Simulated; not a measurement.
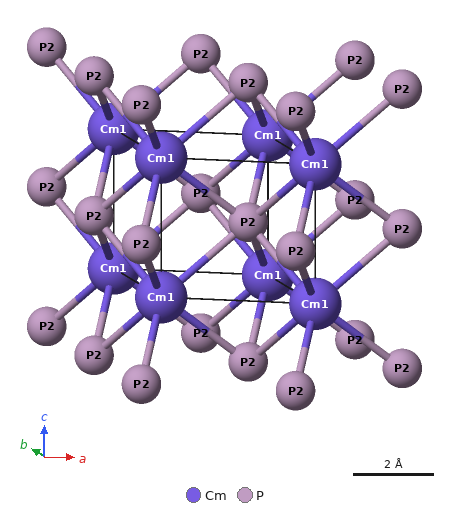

Solid CmP (built on the WC type) (coarse preliminary run), before the relaxation. Style: ball-and-stick. Shown: the cell of the calculation, slightly off an axis.

Case: volume 24.603 Å^3/atom.

Method: DFT PBE, scalar-relativistic, plane waves, PAW.

Input file:
```yaml
crystal:
  lattice:
    - [3.9799563981, 0.0, 0.0]
    - [-1.9899781991, 3.4467433467, 0.0]
    - [0.0, 0.0, 3.5869527694]
  atoms:
    - { symbol: Cm, position: [0.0, 0.0, 0.0], spin: 7.39 }
    - { symbol: P, position: [0.6666666667, 0.3333333333, 0.5] }
basis:
  ecutwfc: 420
  ecutrho_ratio: 4
kpoints:
  mp_grid: { grid: [6, 6, 6] }
hamiltonian:
  xc: pbe
scf:
  occupations: { method: gaussian, width: 0.05 }
output:
  forces: true
  stress: true
  eigenvalues: true
  populations: true
magnetization:
  spin_polarized: true
relax:
  f_tol: 0.04
  max_steps: 40
  cell: { stress_tol: 0.4, fix: [volume] }
```

Where does the relaxation end?

Answer. After 1 accepted move (3 points after the start) the energy has fallen by 0.4 meV per atom. All forces vanish by symmetry, so only the cell relaxes. Pressure: −0.30 GPa at the start and −0.40 GPa at the end. The line search rejected the trial step at point 1 of the run. The SCF was repeated once at an unchanged geometry on a basis and grid sized afresh for the cell, which shifted the energy by less than 0.05 meV per atom at most. The atoms keep their places relative to the cell (all moves are under 0.005 Å). The drawn cell changes at constant volume: a = b 3.980 → 3.969 Å (−0.3 %), c 3.587 → 3.607 Å (+0.6 %). The space group stays P-6m2 (No. 187). The run may lie on a higher electronic state than the lowest, so the end point isn't shown to be the ground-state structure. The run took roughly 40 core-seconds on a shared host.

Final geometry:

```xyz
2
Lattice="3.9690 0.0000 0.0000 -1.9845 3.4372 0.0000 0.0000 0.0000 3.6068" Properties=species:S:1:pos:R:3 pbc="T T T"
Cm   -1.9845    3.4372    0.0000
P     1.9845    1.1457    1.8034
```
